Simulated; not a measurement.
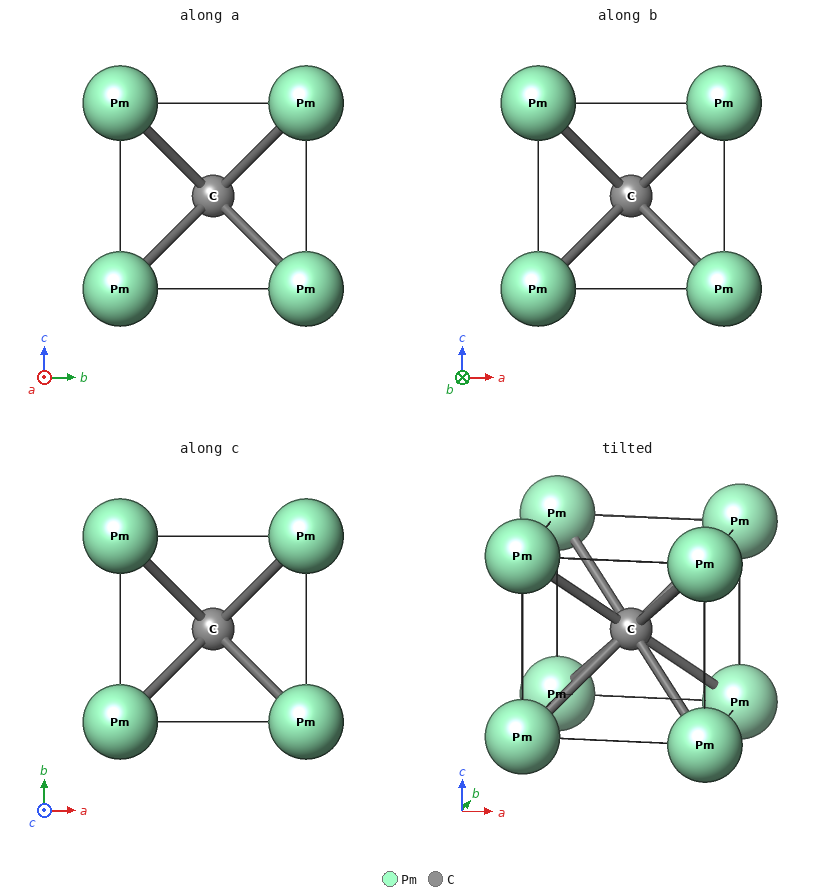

The image is a ball-and-stick drawing of a crystal, viewed along the a axis, along the b axis, along the c axis and slightly off an axis. One conventional unit cell is framed, with atoms on its boundary repeated.

Lattice parameters: a = 3.075 Å, b = 3.075 Å, c = 3.075 Å, α = 90.00°, β = 90.00°, γ = 90.00°. Put a along x and b in the xy plane.

Reconstruct the structure as a POSCAR file.

Answer.
```
Pm C
1.0
     3.075    0.000    0.000
     0.000    3.075    0.000
     0.000    0.000    3.075
Pm C
1 1
Direct
  0.0000 0.0000 0.0000
  0.5000 0.5000 0.5000
```

The cell started as a structure type filled with these elements by a generator (whether the compound takes this form wasn't checked). The cell was then strained or its atoms displaced on purpose. It went into a calculation with the program.

At this level of theory the run's own cell isn't at rest (compressed, at 6 GPa), so its distances can differ from those at equilibrium, the more so the softer the solid.

The PBE single point behind this (2 atoms in its input) needed 58 s of wall time on 2 threads of Arm Neoverse V1, with a peak memory of 0.51 GiB. The host was shared, so the time is rough. The program was a development build.
